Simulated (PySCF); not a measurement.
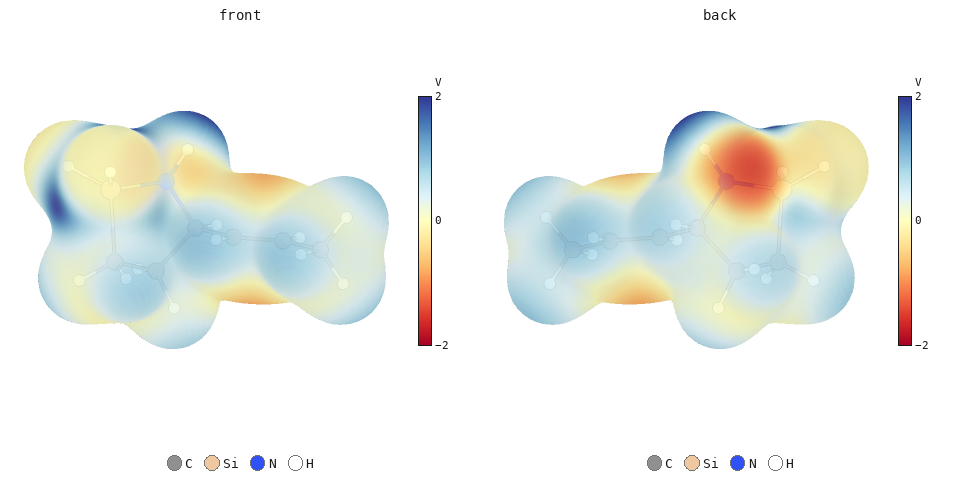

C6H13NSi. The molecular electrostatic potential painted on the density surface at 0.004 e/bohr³, seen from the front and from behind; the colour scale runs from red (negative) to blue (positive).

Geometry: GFN2-xTB.

Computed with PBE0/pcSseg-1, SCF density, gas phase, non-relativistic (PySCF).

```
atom    x (Å)    y (Å)    z (Å)
   C   3.3528   0.4271   0.2720
   C   2.1490  -0.1150  -0.4247
   C   0.8990   0.0830  -0.0410
   C  -0.3084  -0.4554  -0.7520
   C  -1.1610  -1.3378   0.1709
   C  -2.0209  -0.4368   1.0563
  Si  -2.3929   1.0639  -0.0504
   N  -1.1927   0.6129  -1.1900
   H   3.9018   1.0956  -0.3916
   H   4.0255  -0.3840   0.5500
   H   3.0718   0.9747   1.1683
   H   2.3534  -0.7151  -1.3037
   H   0.6797   0.6890   0.8281
   H   0.0202  -1.0320  -1.6277
   H  -0.5239  -2.0053   0.7540
   H  -1.8139  -1.9480  -0.4552
   H  -2.9046  -0.9697   1.4000
   H  -1.4667  -0.1397   1.9465
   H  -2.1845   2.3333   0.6613
   H  -3.7072   1.0481  -0.6977
   H  -0.7852   1.2282  -1.8738
```

Where is the surface potential most negative and most positive?

The most negative region (about −1.5 V) lies over N8, the most positive (about +1.9 V) over Si7 and H21. N8 is a likely acceptor of a hydrogen bond.

What dipole moment does the calculation give?

Its dipole moment is 0.99 D.

The PBE0/pcSseg-1 NMR shielding run behind this (21 atoms in its input) took 83 s on one thread of Arm Neoverse N1, with a peak memory of 0.93 GiB. The host was shared, so the time is rough.
